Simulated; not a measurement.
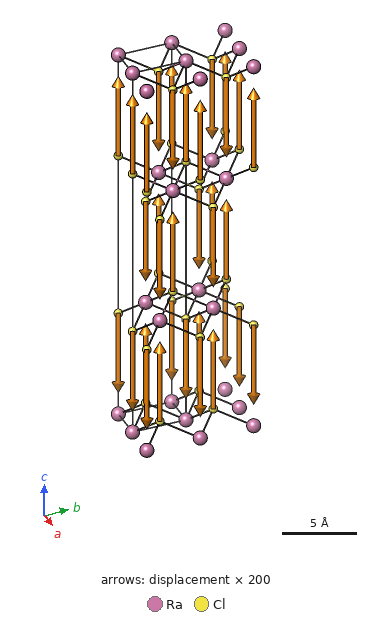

A relaxation of solid RaCl2 (built on the CdCl2 type). The starting structure is drawn; orange arrows show the displacements (the part carried along by the change of the cell is left out), magnified 200 times.

The picture is a ball-and-stick view of the conventional cell (3 times the calculation's cell), repeated 2 × 2 × 1 with one cell outlined, seen slightly off an axis. Lengths and directions refer to the drawn axes.

Case: volume × 0.980.

All numbers below come from an electronic-structure code, DFT PBEsol, scalar-relativistic, plane waves, PAW.

Input
```yaml
crystal:
  lattice:
    - [2.4283238049, 1.4019934024, 8.434997443]
    - [-2.4283238049, 1.4019934024, 8.434997443]
    - [0.0, -2.8039868049, 8.434997443]
  atoms:
    - { symbol: Ra, position: [0.0, 0.0, 0.0] }
    - { symbol: Cl, position: [0.2804810384, 0.2804810384, 0.2804810384] }
    - { symbol: Cl, position: [0.7195189616, 0.7195189616, 0.7195189616] }
basis:
  ecutwfc: 600
  ecutrho_ratio: 5
kpoints:
  mp_grid: { grid: [6, 6, 6] }
hamiltonian:
  xc: pbesol
scf:
  occupations: { method: gaussian, width: 0.05 }
output:
  forces: true
  stress: true
  eigenvalues: true
relax:
  f_tol: 0.01
  max_steps: 40
  cell: { stress_tol: 0.1, fix: [volume] }
```

Command:
```bash
dft run input.yaml --threads 4 --pin off --max-ram 4096MiB --backend cpu --events-out ev --progress --plain --runs-dir out
```

> Describe the change and its energy.

The energy falls by 1.7 meV per atom in 4 accepted moves (5 points after the start). Largest force component: 0.083 eV/Å at the start, under 0.0001 eV/Å at the end. Pressure: 0.38 GPa at the start and −0.03 GPa at the end. At 1 point the geometry stayed and the basis and grid were re-selected for the new cell (energy shift of less than 0.05 meV per atom at most each time). The largest moves relative to the cell, 0.028 Å, are those of Cl2 and Cl3. Cl2 goes along −c. Ra stays in place. The drawn cell changes at constant volume: a = b 4.857 → 4.896 Å (+0.8 %), c 25.305 → 24.896 Å (−1.6 %). Among the contacts that change: Ra1–Cl2 3.107 → 3.130 Å. The space group stays R-3m (No. 166). Cost: 21 s on 4 threads of Arm Neoverse V1, on a shared host, peak memory 0.93 GiB.
